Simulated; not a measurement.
**CH5BN2 (SMILES B1NCN1): B3LYP/def2-SVPD**

Aim: the vertical ionisation energy of CH5BN2 at B3LYP/def2-SVPD, from 2 runs. 

The calculation is run with an electronic-structure code.

49 further runs of the same task are left out: 49 set aside as unsound or not needed. Runs told in other sessions of the task aren't counted.

## Step 1: The structure to begin with

The species is CH5BN2 (9 atoms), meant as a singlet with charge 0. As SMILES, `B1NCN1`. The coordinates come from a PBE0-D4/def2-TZVP relaxation.

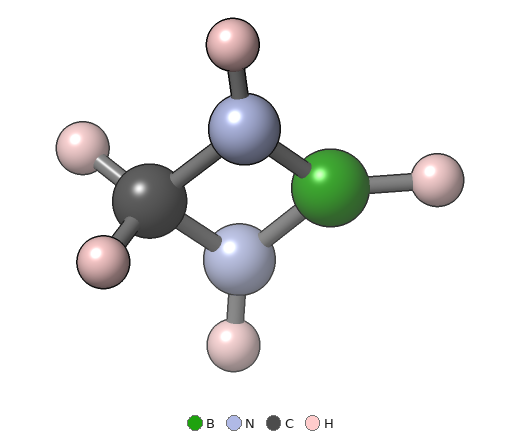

The structure, seen from a chosen angle (boron green, nitrogen light blue, carbon dark grey, hydrogen pink).

## Step 2: A single-point energy at B3LYP/def2-SVPD

Contents of in.yaml:

```yaml
crystal:
  periodic: [false, false, false]
  atoms:
    - {symbol: B, position_ang: [-0.538100, 0.903800, -0.424200]}
    - {symbol: N, position_ang: [0.763900, 0.350100, -0.630900]}
    - {symbol: C, position_ang: [0.430100, -0.702400, 0.322000]}
    - {symbol: N, position_ang: [-0.891500, -0.116200, 0.513500]}
    - {symbol: H, position_ang: [-1.109600, 1.851900, -0.864600]}
    - {symbol: H, position_ang: [1.686500, 0.722000, -0.761500]}
    - {symbol: H, position_ang: [0.420000, -1.707100, -0.117100]}
    - {symbol: H, position_ang: [1.046900, -0.704100, 1.228600]}
    - {symbol: H, position_ang: [-1.719800, -0.644400, 0.717000]}
basis:
  gaussian:
    orbitals: def2-SVPD
output: {orbitals: {seedname: orbitals}}
hamiltonian:
  xc: {name: B3LYP}
accuracy: high
```

Command:

```sh
$ dft run in.yaml --threads 1 --pin off --max-ram 3480MiB --events-out events.jsonl --progress --plain --runs-dir runs
```

What it wrote:

```text
Warning: RAYON_NUM_THREADS=1 ignored (pool sized by the plan → 1); use --threads N
Functional definition: B3LYP
  name "B3LYP"
  parameter a0 = 0.2
  parameter ax = 0.72
  parameter ac = 0.81
  exchange = (1 - a0 - ax)*slater_x + ax*b88_x + a0*exact_x
  correlation = (1 - ac)*vwn_rpa_c + ac*lyp_c
2517 factors; integrals over basis functions are off by at most 3.1e-9 eV
mean field evaluation 1: about -4764.4576 eV, gradient 6.1e1 eV
mean field evaluation 2: about -4751.5669 eV, gradient 9.7e1 eV
mean field evaluation 4: about -4772.4088 eV, gradient 1.9e0 eV
mean field evaluation 8: about -4772.4139 eV, gradient 4.2e-2 eV
mean field evaluation 16: about -4772.4139 eV, gradient 2.5e-7 eV
mean field -4772.41391219 eV, -175.3829764148 hartree, gradient 7.4e-8 eV, S^2 0.000000; 0 other end points of the search recorded, 0 dependent functions left out
reference -4772.41395396 eV, -175.3829779498 hartree; 15, 15 occupied and 105, 105 virtual orbitals, 2517 factors
Total energy: -4772.41395396 eV, -175.3829779498 hartree
```

It took 18 s on 1 thread of Arm Neoverse N1, shared host; peak memory 0.42 GiB.

## Step 3: The doublet cation at the same level

Contents of molecule.yaml:

```yaml
crystal:
  periodic: [false, false, false]
  atoms:
    - {symbol: B, position_ang: [-0.538100, 0.903800, -0.424200]}
    - {symbol: "N", position_ang: [0.763900, 0.350100, -0.630900]}
    - {symbol: C, position_ang: [0.430100, -0.702400, 0.322000]}
    - {symbol: "N", position_ang: [-0.891500, -0.116200, 0.513500]}
    - {symbol: H, position_ang: [-1.109600, 1.851900, -0.864600]}
    - {symbol: H, position_ang: [1.686500, 0.722000, -0.761500]}
    - {symbol: H, position_ang: [0.420000, -1.707100, -0.117100]}
    - {symbol: H, position_ang: [1.046900, -0.704100, 1.228600]}
    - {symbol: H, position_ang: [-1.719800, -0.644400, 0.717000]}
basis:
  gaussian:
    orbitals: def2-SVPD
total_charge: 1
magnetization:
  spin_polarized: true
  initial_magnetization: 1
hamiltonian:
  xc: {name: B3LYP}
accuracy: high
output:
  orbitals: {seedname: orbitals}
```

Command:

```sh
$ dft run molecule.yaml --threads 1 --pin off --max-ram 3480MiB --events-out events.jsonl --progress --plain --runs-dir runs
```

What it wrote:

```text
Warning: RAYON_NUM_THREADS=1 ignored (pool sized by the plan → 1); use --threads N
[... 7 set-up lines as earlier in the session ...]
2517 factors; integrals over basis functions are off by at most 3.1e-9 eV
mean field evaluation 1: about -4749.5513 eV, gradient 5.5e1 eV
mean field evaluation 2: about -4734.5012 eV, gradient 7.9e1 eV
mean field evaluation 4: about -4762.8537 eV, gradient 3.9e0 eV
mean field evaluation 8: about -4763.0449 eV, gradient 9.5e-1 eV
mean field evaluation 16: about -4763.0503 eV, gradient 3.5e-3 eV
mean field evaluation 32: about -4763.0503 eV, gradient 2.3e-8 eV
mean field -4763.05028131 eV, -175.0388693266 hartree, gradient 2.3e-8 eV, S^2 0.774519; 2 other end points of the search recorded, 0 dependent functions left out
reference -4763.05032490 eV, -175.0388709285 hartree; 15, 14 occupied and 105, 106 virtual orbitals, 2517 factors
Total energy: -4763.05032490 eV, -175.0388709285 hartree
```

Wall time 35 s (1 thread of Arm Neoverse N1, shared host); peak memory 0.54 GiB.

## Step 4: What came out

Level: B3LYP/def2-SVPD.

| quantity | value |
| --- | --- |
| singlet CH5BN2: total energy | -175.38298 Eh |
| singlet CH5BN2: HOMO energy | -6.81 eV |
| singlet CH5BN2: LUMO energy | 0.48 eV |
| singlet CH5BN2: HOMO–LUMO gap | 7.29 eV |
| doublet cation: total energy | -175.03887 Eh |
| doublet cation: HOMO energy (highest over α and β) | -14.11 eV |
| doublet cation: LUMO energy (lowest over α and β) | -11.95 eV |
| doublet cation: ⟨S²⟩ | 0.775 |
| vertical ionisation energy (to the doublet cation) | 9.364 eV |

**Reading.** The vertical ionisation energy comes to 9.36 eV (216 kcal/mol). The negative HOMO energy of the first species, 6.81 eV, lies 2.55 eV below that difference.
